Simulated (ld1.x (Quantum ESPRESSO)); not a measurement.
# Pseudopotential generation for holmium: RRKJ, PBE

Do these settings give a usable potential? It is generated, then checked for transferability, scattering, ghosts and hardness.

Program: ld1.x (Quantum ESPRESSO) 7.5. Reference atom: PBE, scalar-relativistic, spherical and spin-unpolarised. All values are calculated.

## Step 1: Starting point

Typed settings, in words:

| Property | Result |
| --- | --- |
| element | holmium (Ho, Z = 67) |
| type | norm-conserving RRKJ (Kleinman–Bylander form) |
| frozen core | [Kr] 4d10 |
| valence charge | 21 |
| reference configuration | 4f11 5s2 5p6 5d0 6s2 6p0 |
| partial waves | 5p (bound): rc 1.65 bohr; 5d (bound, empty): rc 2.45 bohr; 4f (bound): rc 0.80 bohr; 5s (bound): rc 1.85 bohr |
| occupied shells without a wave | 6s |
| local potential | the s channel |
| core correction | a·sin(br)/r model core, default radius (core density twice the valence density) |

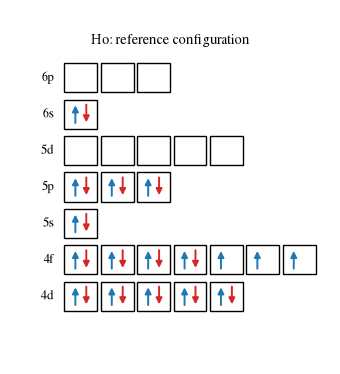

The outer shells as boxes. The arrows follow Hund's rule for the drawing; the calculation itself is spin-unpolarised.

An earlier all-electron run gives the scale for the radii.

All-electron outer shells of the reference configuration (PBE, scalar-relativistic, ld1.x):

| shell | level (eV) | outermost node (bohr) | outermost maximum (bohr) |
| --- | --- | --- | --- |
| 4p | -302.99 | 0.27 | 0.51 |
| 4d | -159.15 | 0.25 | 0.53 |
| 5s | -50.38 | 0.61 | 1.14 |
| 5p | -25.87 | 0.66 | 1.29 |
| 6s | -3.79 | 1.55 | 3.43 |
| 4f | -3.14 | – | 0.53 |
| 6p | -1.15 | 1.90 | 4.75 |
| 5d | -1.04 | 0.75 | 2.11 |

## Step 2: The generation run

Input file Ho.in:

```
 &input
   title='Ho', zed=67., rel=1, dft='PBE', iswitch=3,
   config='[Xe] 4f11 5d0 6s2 6p0',
   nld=4, rlderiv=2.65, eminld=-6.0, emaxld=5.0, deld=0.02
 /
 &inputp
   pseudotype=2, tm=.false., lloc=0,
   nlcc=.true.,
   file_pseudopw='Ho.UPF', file_wfcaegen='ae.wfc', file_wfcncgen='nc.wfc', file_beta='beta', file_chi='chi'
 /
4
5P  2  1   6.00   0.00  1.65  1.65  0.0
5D  3  2   0.00   0.00  2.45  2.45  0.0
4F  4  3  11.00   0.00  0.80  0.80  0.0
5S  1  0   2.00   0.00  1.85  1.85  0.0
 &test
   configts(1)='4f11 5s2 5p6 5d0 6s2 6p0'
 /
```

Command:

```bash
ld1.x < Ho.in > Ho.out
```

What the program wrote to Ho.out (without the banner and most projector matrices):

```text
     Program LD1 v.7.5
     --------------------------- All-electron run ----------------------------

     Ho
     scalar relativistic calculation

     atomic number is 67.00
     dft =PBE   lsd =0 sic =0 latt =0  beta=0.20 tr2=1.0E-14
     Exchange-correlation= PBE
                           (   1   4   3   4   0   0   0)
     mesh =1265 r(mesh) =  99.01857 a.u. xmin = -7.00 dx = 0.01250
     1 Ry =  13.60569312 eV, c = 137.03599908

     n l     nl                  e(Ry)          e(Ha)          e(eV)
     1 0     1S 1( 2.00)     -4079.2450     -2039.6225    -55500.9551
     2 0     2S 1( 2.00)      -682.3114      -341.1557     -9283.3201
     2 1     2P 1( 6.00)      -604.4129      -302.2064     -8223.4560
     3 0     3S 1( 2.00)      -152.3901       -76.1951     -2073.3734
     3 1     3P 1( 6.00)      -128.5900       -64.2950     -1749.5567
     4 0     4S 1( 2.00)       -30.0998       -15.0499      -409.5280
     4 1     4P 1( 6.00)       -22.2694       -11.1347      -302.9907
     3 2     3D 1(10.00)       -98.4148       -49.2074     -1339.0017
     5 0     5S 1( 2.00)        -3.7025        -1.8513       -50.3753
     5 1     5P 1( 6.00)        -1.9011        -0.9505       -25.8656
     4 2     4D 1(10.00)       -11.6975        -5.8488      -159.1532
     4 3     4F 1(11.00)        -0.2309        -0.1155        -3.1421
     5 2     5D 1( 0.00)        -0.0766        -0.0383        -1.0416
     6 0     6S 1( 2.00)        -0.2784        -0.1392        -3.7880
     6 1     6P 1( 0.00)        -0.0843        -0.0421        -1.1463

     final scf error:  9.4E-15 reached in  24 iterations

     Etot =  -25232.704068 Ry,  -12616.352034 Ha, -343308.428208 eV

     Ekin =   27292.082600 Ry,   13646.041300 Ha,  371327.700541 eV
     Encl =  -61840.447780 Ry,  -30920.223890 Ha, -841382.155079 eV
     Eh   =    9856.161961 Ry,    4928.080980 Ha,  134099.915006 eV
     Exc  =    -540.500848 Ry,    -270.250424 Ha,   -7353.888677 eV

     normalization and overlap integrals

     s(1S/1S) =  1.000000  <r> =   0.0207  <r2> =    0.0006  r(max) =   0.0132
     s(2S/2S) =  1.000000  <r> =   0.0881  <r2> =    0.0092  r(max) =   0.0749
     s(2P/2P) =  1.000000  <r> =   0.0781  <r2> =    0.0074  r(max) =   0.0605
     s(3S/3S) =  1.000000  <r> =   0.2298  <r2> =    0.0604  r(max) =   0.2113
     s(3P/3P) =  1.000000  <r> =   0.2289  <r2> =    0.0607  r(max) =   0.2086
     s(4S/4S) =  1.000000  <r> =   0.5188  <r2> =    0.3038  r(max) =   0.4821
     s(4P/4P) =  1.000000  <r> =   0.5501  <r2> =    0.3443  r(max) =   0.5068
     s(3D/3D) =  1.000000  <r> =   0.2079  <r2> =    0.0507  r(max) =   0.1687
     s(5S/5S) =  1.000000  <r> =   1.2768  <r2> =    1.8375  r(max) =   1.1420
     s(5P/5P) =  1.000000  <r> =   1.5214  <r2> =    2.6430  r(max) =   1.2941
     s(4D/4D) =  1.000000  <r> =   0.5964  <r2> =    0.4131  r(max) =   0.5261
     s(4F/4F) =  1.000001  <r> =   0.8561  <r2> =    1.0316  r(max) =   0.5261
     s(5D/5D) =  1.000000  <r> =   3.5967  <r2> =   16.9538  r(max) =   2.1071
     s(6S/6S) =  1.000000  <r> =   4.0657  <r2> =   18.8738  r(max) =   3.4308
     s(6P/6P) =  1.000000  <r> =   5.9222  <r2> =   40.6555  r(max) =   4.7484

     ------------------------ End of All-electron run ------------------------

     --------------------- Generating NC pseudopotential ---------------------

      Generating local pot.: lloc=0, matching radius rcloc =   1.8500

      Computing core charge for nlcc:

       r > 0.72 : true rho core
       r < 0.72 : rho core = a sin(br)/r    a=  59.77  b=   3.61

      Integrated core pseudo-charge :  18.48

      Wfc   5P  rcut= 1.641  Estimated cut-off energy=       66.06 Ry
      This function has    0 nodes for 0 < r <    1.641

      Wfc   5D  rcut= 2.448  Estimated cut-off energy=       38.46 Ry
      This function has    0 nodes for 0 < r <    2.448

      Wfc   4F  rcut= 0.795  Estimated cut-off energy=      465.85 Ry
      This function has    0 nodes for 0 < r <    0.795

     ------------------- End of pseudopotential generation -------------------

     [... the all-electron block is printed once more ...]


     Computing logarithmic derivative in   2.65535
     Message from routine compute phi:
     negative determinant

      ld=  -0.179227 f2ae  0.081547 faenor  0.576597
     Computing logarithmic derivative in   2.65535
     Computing the partial wave expansion
       no projector for channel:   0
     R is outside the sphere for l=    1 j= 0.00
     R is outside the sphere for l=    2 j= 0.00
     R is outside the sphere for l=    3 j= 0.00

     ---------------------- Testing the pseudopotential ----------------------

     Ho
     scalar relativistic calculation

     atomic number is 67.00   valence charge is 21.00
     dft =PBE   lsd =0 sic =0 latt =0  beta=0.20 tr2=1.0E-14
     mesh =1265 r(mesh) =  99.01857 xmin = -7.00 dx = 0.01250

     n l     nl             e AE (Ry)        e PS (Ry)    De AE-PS (Ry)
     4 3     4F   1(11.00)       -0.23094       -0.23094        0.00000
     1 0     5S   1( 2.00)       -3.70252       -3.70252        0.00000
     2 1     5P   1( 6.00)       -1.90109       -1.90109        0.00000
     3 2     5D   1( 0.00)       -0.07655       -0.07655       -0.00000
     2 0     6S   1( 2.00)       -0.27842       -0.31299        0.03457  !
     3 1     6P   1( 0.00)       -0.08425       -0.08466        0.00040

     eps = 6.9E-15  iter = 31

     Etot =  -25232.704068 Ry,  -12616.352034 Ha, -343308.428208 eV
     Etotps =  -390.259443 Ry,    -195.129721 Ha,   -5309.750219 eV

     Ekin =     439.410836 Ry,     219.705418 Ha,    5978.488985 eV
     Encl =    -683.020627 Ry,    -341.510313 Ha,   -9292.969045 eV
     Ehrt =     324.670127 Ry,     162.335063 Ha,    4417.362114 eV
     Ecxc =     -97.334512 Ry,     -48.667256 Ha,   -1324.303507 eV
     (Ecc =     -49.344691 Ry,     -24.672346 Ha,    -671.368725 eV)
     Epseu=    -373.985266 Ry,    -186.992633 Ha,   -5088.328766 eV

     ---------------------- End of pseudopotential test ----------------------
```

Wall time 2.9 s (1 thread of Intel Xeon 6975P-C, shared host). This counts the later configuration tests of the new file too.

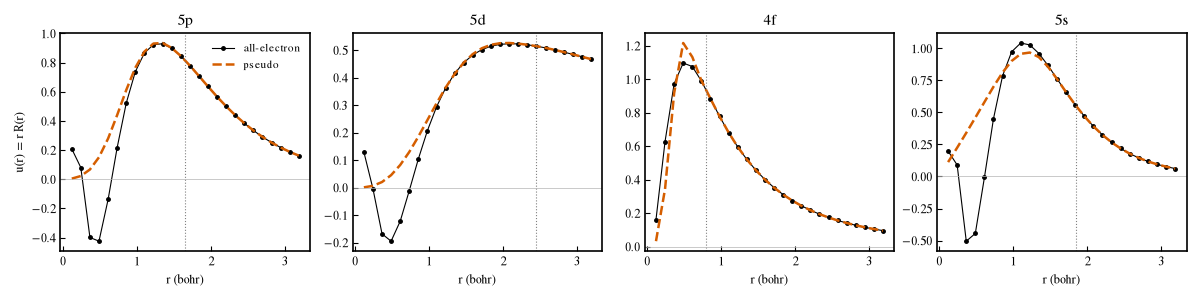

All-electron and pseudo partial waves (5p, 5d, 4f, 5s), with the matching radii dotted. The curves join 26 sampled radii, too few to resolve the innermost nodes.

## Step 3: Transferability test

Input file Ho.test.in:

```
 &input
   title='Ho', zed=67., rel=1, dft='PBE', iswitch=2,
   config='[Xe] 4f11 5d0 6s2 6p0'
 /
 &test
   file_pseudo='Ho.UPF', nconf=8,
   configts(1)='4f11 5s2 5p6 5d0 6s2 6p0',
   configts(2)='4f11 5s2 5p6 5d0 6s1 6p0',
   configts(3)='4f11 5s2 5p6 5d0 6s0 6p0',
   configts(4)='4f10 5s2 5p6 5d0 6s0 6p0',
   configts(5)='4f11 5s2 5p6 5d1 6s1 6p0',
   configts(6)='4f12 5s2 5p6 5d0 6s0 6p0',
   configts(7)='4f10 5s2 5p6 5d1 6s2 6p0',
   configts(8)='4f11 5s2 5p6 5d0.5 6s1.5 6p0'
 /
```

Command:

```bash
ld1.x < Ho.test.in > Ho.test.out
```

Ho.test.out, the pseudopotential blocks, each with the warnings that came before it:

```text
     ---------------------- Testing the pseudopotential ----------------------

     Ho
     scalar relativistic calculation

     atomic number is 67.00   valence charge is 21.00
     dft =PBE   lsd =0 sic =0 latt =0  beta=0.20 tr2=1.0E-14
     mesh =1265 r(mesh) =  99.01857 xmin = -7.00 dx = 0.01250

     n l     nl             e AE (Ry)        e PS (Ry)    De AE-PS (Ry)
     4 3     4F   1(11.00)       -0.23094       -0.23094        0.00000
     1 0     5S   1( 2.00)       -3.70252       -3.70252        0.00000
     2 1     5P   1( 6.00)       -1.90109       -1.90109        0.00000
     3 2     5D   1( 0.00)       -0.07655       -0.07655       -0.00000
     2 0     6S   1( 2.00)       -0.27842       -0.31299        0.03457  !
     3 1     6P   1( 0.00)       -0.08425       -0.08466        0.00040

     eps = 8.1E-15  iter = 19

     Etot =  -25232.704068 Ry,  -12616.352034 Ha, -343308.428208 eV
     Etotps =  -390.259446 Ry,    -195.129723 Ha,   -5309.750258 eV

     Ekin =     439.410826 Ry,     219.705413 Ha,    5978.488856 eV
     Encl =    -683.020630 Ry,    -341.510315 Ha,   -9292.969090 eV
     Ehrt =     324.670129 Ry,     162.335064 Ha,    4417.362138 eV
     Ecxc =     -97.334512 Ry,     -48.667256 Ha,   -1324.303506 eV
     (Ecc =     -49.344691 Ry,     -24.672346 Ha,    -671.368725 eV)
     Epseu=    -373.985258 Ry,    -186.992629 Ha,   -5088.328657 eV

     ---------------------- End of pseudopotential test ----------------------

     ---------------------- Testing the pseudopotential ----------------------

     Ho
     [...]
     n l     nl             e AE (Ry)        e PS (Ry)    De AE-PS (Ry)
     4 3     4F   1(11.00)       -0.70925       -0.75103        0.04178  !
     1 0     5S   1( 2.00)       -4.18590       -4.22509        0.03919  !
     2 1     5P   1( 6.00)       -2.38334       -2.42111        0.03778  !
     3 2     5D   1( 0.00)       -0.49731       -0.53181        0.03451  !
     2 0     6S   1( 1.00)       -0.65789       -0.74097        0.08308  !
     3 1     6P   1( 0.00)       -0.40079       -0.43720        0.03641  !

     eps = 3.7E-15  iter = 20

     Etot =  -25232.240386 Ry,  -12616.120193 Ha, -343302.119494 eV
     Etotps =  -389.737784 Ry,    -194.868892 Ha,   -5302.652682 eV
     dEtot_ae =       0.463682 Ry
     dEtot_ps =       0.521662 Ry,   Delta E=      -0.057980 Ry

     [...]
     ---------------------- End of pseudopotential test ----------------------

     ---------------------- Testing the pseudopotential ----------------------

     Ho
     [...]
     n l     nl             e AE (Ry)        e PS (Ry)    De AE-PS (Ry)
     4 3     4F   1(11.00)       -1.26996       -1.36087        0.09091  !
     1 0     5S   1( 2.00)       -4.75287       -4.83481        0.08194  !
     2 1     5P   1( 6.00)       -2.94598       -3.02425        0.07827  !
     3 2     5D   1( 0.00)       -0.99377       -1.06631        0.07253  !
     2 0     6S   1( 0.00)       -1.08035       -1.22359        0.14324  !
     3 1     6P   1( 0.00)       -0.75086       -0.40493       -0.34593  !

     eps = 7.2E-15  iter = 21

     Etot =  -25231.372311 Ry,  -12615.686156 Ha, -343290.308738 eV
     Etotps =  -388.759447 Ry,    -194.379723 Ha,   -5289.341729 eV
     dEtot_ae =       1.331757 Ry
     dEtot_ps =       1.499999 Ry,   Delta E=      -0.168243 Ry

     [...]
     ---------------------- End of pseudopotential test ----------------------

     Warning: n=4, l=3 expected 0 nodes, found 1
     ---------------------- Testing the pseudopotential ----------------------

     Ho
     [...]
     n l     nl             e AE (Ry)        e PS (Ry)    De AE-PS (Ry)
     4 3     4F   1(10.00)       -2.57904       -2.70225        0.12321  !
     1 0     5S   1( 2.00)       -5.88984       -5.98948        0.09963  !
     2 1     5P   1( 6.00)       -4.00596       -4.07861        0.07265  !
     3 2     5D   1( 0.00)       -1.83203       -1.90049        0.06847  !
     2 0     6S   1( 0.00)       -1.71921       -1.93562        0.21641  !
     3 1     6P   1( 0.00)       -1.29305       -1.40798        0.11494  !

     eps = 5.4E-15  iter = 21

     Etot =  -25229.464161 Ry,  -12614.732080 Ha, -343264.347028 eV
     Etotps =  -386.748293 Ry,    -193.374147 Ha,   -5261.978596 eV
     dEtot_ae =       3.239907 Ry
     dEtot_ps =       3.511152 Ry,   Delta E=      -0.271245 Ry

     [...]
     ---------------------- End of pseudopotential test ----------------------

     ---------------------- Testing the pseudopotential ----------------------

     Ho
     [...]
     n l     nl             e AE (Ry)        e PS (Ry)    De AE-PS (Ry)
     4 3     4F   1(11.00)       -0.18832       -0.21285        0.02453  !
     1 0     5S   1( 2.00)       -3.65410       -3.67313        0.01903  !
     2 1     5P   1( 6.00)       -1.85720       -1.87235        0.01515  !
     3 2     5D   1( 1.00)       -0.06179       -0.07059        0.00880  !
     2 0     6S   1( 1.00)       -0.26906       -0.31157        0.04251  !
     3 1     6P   1( 0.00)       -0.08611       -0.09067        0.00456

     eps = 7.8E-15  iter = 28

     Etot =  -25232.499111 Ry,  -12616.249556 Ha, -343305.639636 eV
     Etotps =  -390.020488 Ry,    -195.010244 Ha,   -5306.499070 eV
     dEtot_ae =       0.204956 Ry
     dEtot_ps =       0.238958 Ry,   Delta E=      -0.034002 Ry

     [...]
     ---------------------- End of pseudopotential test ----------------------

     ---------------------- Testing the pseudopotential ----------------------

     Ho
     [...]
     n l     nl             e AE (Ry)        e PS (Ry)    De AE-PS (Ry)
     4 3     4F   1(12.00)       -0.27078       -0.33820        0.06742  !
     1 0     5S   1( 2.00)       -3.83117       -3.89946        0.06829  !
     2 1     5P   1( 6.00)       -2.07589       -2.14970        0.07381  !
     3 2     5D   1( 0.00)       -0.34429       -0.40507        0.06078  !
     2 0     6S   1( 0.00)       -0.55637       -0.64687        0.09050  !
     3 1     6P   1( 0.00)       -0.33202       -0.14435       -0.18767  !

     eps = 5.1E-15  iter = 16

     Etot =  -25232.108273 Ry,  -12616.054136 Ha, -343300.322005 eV
     Etotps =  -389.572750 Ry,    -194.786375 Ha,   -5300.407284 eV
     dEtot_ae =       0.595795 Ry
     dEtot_ps =       0.686696 Ry,   Delta E=      -0.090901 Ry

     [...]
     ---------------------- End of pseudopotential test ----------------------

     ---------------------- Testing the pseudopotential ----------------------

     Ho
     [...]
     n l     nl             e AE (Ry)        e PS (Ry)    De AE-PS (Ry)
     4 3     4F   1(10.00)       -0.68777       -0.69229        0.00452
     1 0     5S   1( 2.00)       -3.99898       -3.99504       -0.00394
     2 1     5P   1( 6.00)       -2.14129       -2.11673       -0.02455  !
     3 2     5D   1( 1.00)       -0.16162       -0.14806       -0.01356  !
     2 0     6S   1( 2.00)       -0.31880       -0.36625        0.04745  !
     3 1     6P   1( 0.00)       -0.09792       -0.09586       -0.00207

     eps = 5.8E-15  iter = 22

     Etot =  -25232.365667 Ry,  -12616.182834 Ha, -343303.824039 eV
     Etotps =  -389.917021 Ry,    -194.958511 Ha,   -5305.091332 eV
     dEtot_ae =       0.338400 Ry
     dEtot_ps =       0.342425 Ry,   Delta E=      -0.004025 Ry

     [...]
     ---------------------- End of pseudopotential test ----------------------

     ---------------------- Testing the pseudopotential ----------------------

     Ho
     [...]
     n l     nl             e AE (Ry)        e PS (Ry)    De AE-PS (Ry)
     4 3     4F   1(11.00)       -0.20441       -0.21898        0.01457  !
     1 0     5S   1( 2.00)       -3.67285       -3.68464        0.01179  !
     2 1     5P   1( 6.00)       -1.87391       -1.88361        0.00970  !
     3 2     5D   1( 0.50)       -0.06590       -0.07166        0.00576  !
     2 0     6S   1( 1.50)       -0.27133       -0.31074        0.03941  !
     3 1     6P   1( 0.00)       -0.08371       -0.08686        0.00315

     eps = 5.5E-15  iter = 23

     Etot =  -25232.602245 Ry,  -12616.301122 Ha, -343307.042838 eV
     Etotps =  -390.140522 Ry,    -195.070261 Ha,   -5308.132221 eV
     dEtot_ae =       0.101823 Ry
     dEtot_ps =       0.118924 Ry,   Delta E=      -0.017101 Ry

     [...]
     ---------------------- End of pseudopotential test ----------------------
```

Excitation and ionisation energies from 4f11 5s2 5p6 5d0 6s2 6p0, with the error of the potential. A star marks tests that logged a warning.

| valence configuration | charge | ΔE all-electron (eV) | error AE − PS (meV) |
| --- | --- | --- | --- |
| 4f11 5s2 5p6 5d0 6s1 6p0 | +1 | 6.309 | -789 |
| 4f11 5s2 5p6 5d0 6s0 6p0 | +2 | 18.119 | -2289 |
| 4f10 5s2 5p6 5d0 6s0 6p0 * | +3 | 44.081 | -3690 |
| 4f11 5s2 5p6 5d1 6s1 6p0 | 0 | 2.789 | -463 |
| 4f12 5s2 5p6 5d0 6s0 6p0 | +1 | 8.106 | -1237 |
| 4f10 5s2 5p6 5d1 6s2 6p0 | 0 | 4.604 | -55 |
| 4f11 5s2 5p6 5d0.5 6s1.5 6p0 | 0 | 1.385 | -233 |

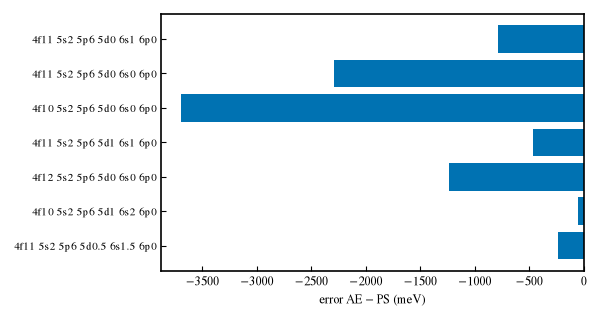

Error of the potential in each test configuration.

## Step 4: Does it scatter like the atom?

Taken from the files of the generation run. The phase is arctan(r·u′/u) with u = r·R, unwrapped, with energies in Ry. A pole is an energy at which the radial function vanishes at the test radius. The pseudo phase is shifted by a multiple of π to meet the all-electron one at the reference energy. Levels narrower than the energy grid can be missing from the poles. The last column is the largest difference on the grid between −1 and +1 Ry.

| channel | radius (bohr) | reference (Ry) | poles AE | poles PS | window around the reference with phases within 0.05 rad (Ry) | largest difference near zero (rad) |
| --- | --- | --- | --- | --- | --- | --- |
| s | 2.65 | -3.70 | -3.62, 3.54 | -3.62, 2.34 | below -0.8 | 0.613 |
| p | 2.65 | -1.90 | -1.64 | -1.64, 4.86 | below 1.2 | 0.014 |
| d | 2.65 | -0.08 | 1.08 | 1.09 | the whole range | 0.000 |
| f | 2.65 | -0.23 | -0.19, 4.37 | -0.19, 4.41 | below 1.7 | 0.006 |

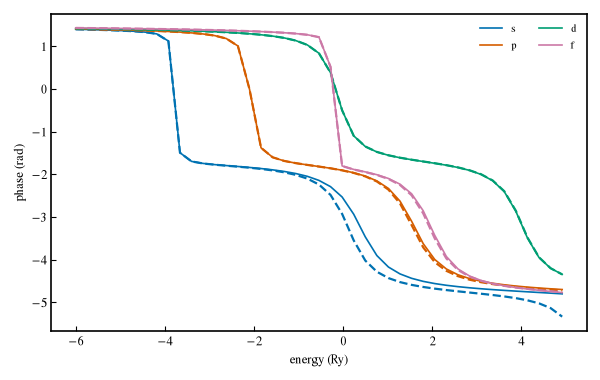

All-electron (solid) and pseudo (dashed) phases against energy.

## Step 5: Plane-wave convergence, by spherical Bessel functions

A separate test, outside the generator: the pseudo-atom's Hamiltonian at the reference potential is diagonalised in spherical Bessel functions j_l(qr) that vanish at 20 bohr, with q² up to the cutoff.

All-electron valence levels (Ry): 5p -1.9011, 6p -0.0843, 5d -0.0766, 4f -0.2309, 5s -3.7025, 6s -0.2784. The lowest levels of each channel (Ry) by cutoff; the last column sums, over occupied levels, occupation times the distance from the level at 400 Ry. A positive value at high cutoff is not a bound level.

```csv
cutoff (Ry),p #1,p #2,d #1,f #1,s #1,s #2,Σ f·Δε (mRy)
8,-1.6236,-0.0718,-0.0426,0.0955,-3.5646,-0.3037,5544.9
25,-1.7900,-0.0811,-0.0765,0.0955,-3.6953,-0.3117,4268.9
50,-1.9003,-0.0846,-0.0766,0.0955,-3.7020,-0.3128,3591.5
100,-1.9011,-0.0846,-0.0766,0.0955,-3.7025,-0.3130,3585.2
180,-1.9011,-0.0846,-0.0766,0.0955,-3.7025,-0.3130,3584.6
400,-1.9011,-0.0846,-0.0766,-0.2304,-3.7025,-0.3130,0.0
```

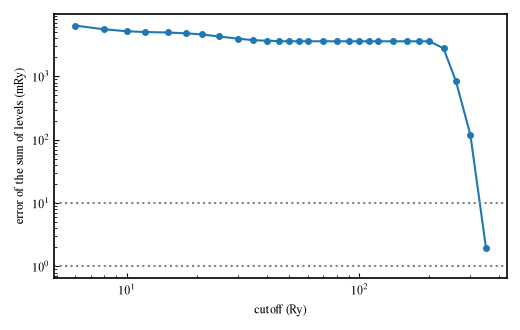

Occupation-weighted error of the valence levels against the cutoff; the dotted lines mark 10 and 1 mRy.

The sum stays within 10 mRy only somewhere over 300 Ry and within 1 mRy only somewhere over 300 Ry. The sum leaves out empty levels, which can need more. Ghost test: no level below the all-electron spectrum of its channel (p, d, f, s tested).

## Step 6: What came out

| quantity | value |
| --- | --- |
| cutoffs for 10 and 1 mRy, occupied levels | over 300 Ry and over 300 Ry |
| bound ghosts | none found |
| largest miss of a reference level | 470 meV (6s) |
| largest test error (AE − PS) | -3690 meV, for 4f10 5s2 5p6 5d0 6s0 6p0 (this test logged a warning) |
| largest phase difference near zero energy, channels read | 0.613 rad |

Already in the reference configuration the 6s level is off by 470 meV; it has no partial wave or projector of its own. By total energies transferability is poor: the largest error is 3690 meV on 44.1 eV, for 4f10 5s2 5p6 5d0 6s0 6p0. By its cutoff, over 300 Ry for the looser tolerance, it is very hard. The slowest occupied level is 4f: taken alone it needs over 300 Ry to come within 1 mRy, against 50 Ry for 5s. It is free of bound ghosts as far as tested. Near zero energy the largest phase difference among the channels read is 0.61 rad, in the s channel. All of this concerns the isolated atom, not yet a solid.
